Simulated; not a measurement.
GaH$_{4}$N···AlH$_{3}$O

Input

```
crystal:
  periodic: [false, false, false]
  atoms:
    - { symbol: Ga, position_ang: [0.0, 0.0, 0.0] }
    - { symbol: "N", position_ang: [0.0, 0.0, 2.28] }
    - { symbol: H, position_ang: [-0.877, -0.2713, 2.81] }
    - { symbol: H, position_ang: [0.877, 0.2713, 2.81] }
    - { symbol: H, position_ang: [1.3596, 0.0, -0.785] }
    - { symbol: H, position_ang: [-1.3596, 0.0, -0.785] }
    - { symbol: O, position_ang: [-0.2614, 1.9661, 0.659] }
    - { symbol: Al, position_ang: [-1.7621, 2.9084, 0.4905] }
    - { symbol: H, position_ang: [-3.0146, 2.2666, -0.1825] }
    - { symbol: H, position_ang: [-1.8248, 4.3759, 1.0157] }
    - { symbol: H, position_ang: [-0.1679, 1.2627, 1.8185] }
basis:
  gaussian: { orbitals: def2-SVP }
hamiltonian:
  xc: pbe
relax:
  f_tol: 0.15
  max_steps: 25
  restrain:
    - { distance: [0, 6], at: 2.99, k: 30.0 }
    - { distance: [10, 1], at: 2.26, k: 30.0 }
    - { distance: [0, 1], at: 1.93, k: 30.0 }
    - { distance: [10, 6], at: 1.01, k: 30.0 }
output:
  orbitals: {}
```

Launched as:

```sh
dft run input.yaml --threads 2 --pin off --max-ram 3072MiB --backend cpu --events-out ev --progress --plain --runs-dir out
```

The fields are those of the run's last geometry, not of the input's.

Not at a stationary point (largest force 0.9 eV/Å).

Level of theory: RKS PBE/def2-SVP.

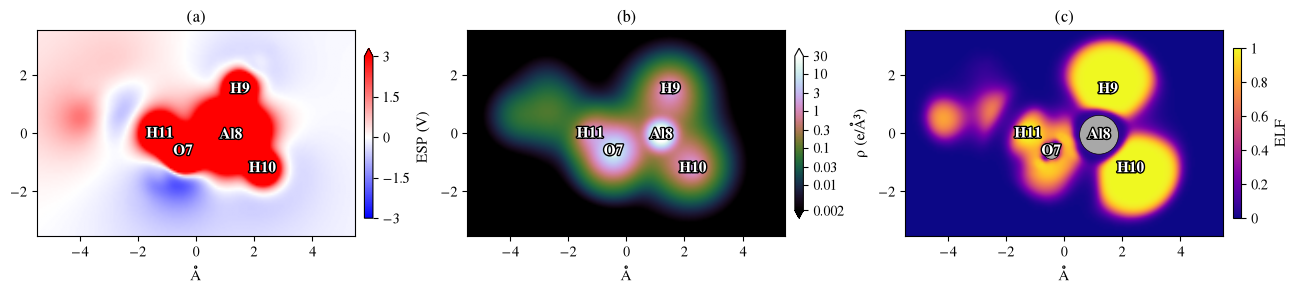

Figure 1. (a) electrostatic potential; (b) total electron density; (c) electron localisation function on the plane of atoms O7, Al8 and H10. Grey discs cover the atomic cores in the ELF map.

> Describe what can be read from this map.

- The section cuts through O, Al and H sites.
- Al–O (1.73 Å): ρ is about 0.79 e/Å³ halfway; the ELF peaks at about 0.85 in the valence shell of O, 0.6 Å from its nucleus, and is about 0.45 at the midpoint.
- O–H (0.99 Å): ρ at the midpoint is about 3.4 e/Å³; the ELF climbs to about 1 towards the hydrogen, as it does in any bond to H: an ordinary covalent bond to hydrogen.
- Al–H (1.59 Å): ρ is about 0.53 e/Å³ halfway; the ELF climbs to about 1 towards the hydrogen.
- The ELF also peaks beside O7, away from the bonds: lone-pair regions.
- Outside the dense part of the complex the potential is most negative (−2.0 V) near O7.

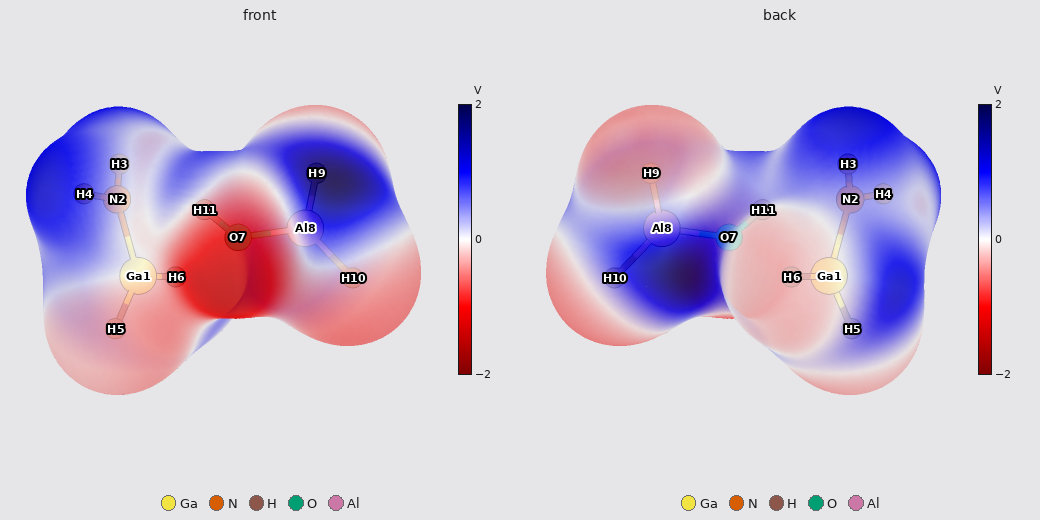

Figure 2. The molecular electrostatic potential painted on the density surface at 0.001 e/bohr³, seen from the front and from behind; the colour scale runs from red (negative) to blue (positive).

> Where is the surface potential most negative and most positive?

The most negative region (about −1.3 V) lies over O7, the most positive (about +1.9 V) over Al8. O7 is a likely acceptor of a hydrogen bond.

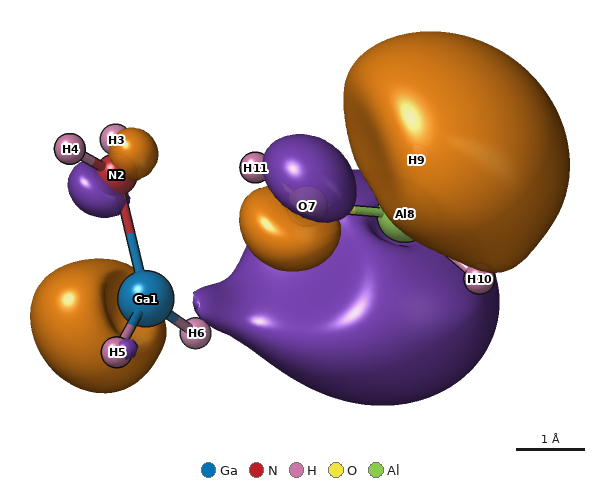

Figure 3. The LUMO at ±0.06 Å⁻³ᐟ² (orange and purple are the two phases), seen at a tilt.

> What is the character of this orbital?

By Hirshfeld shares it lies mainly on Al8 (about 70 %), O7 (about 10 %) and Ga1 (about 10 %). Its energy is −1.68 eV.

Timing: the PBE/def2-SVP relaxation behind this (11 atoms in its input) needed 43 s (wall time) on 2 threads of Arm Neoverse V1, with a peak memory of 0.16 GiB. The host was shared with other jobs. The program was a development build.
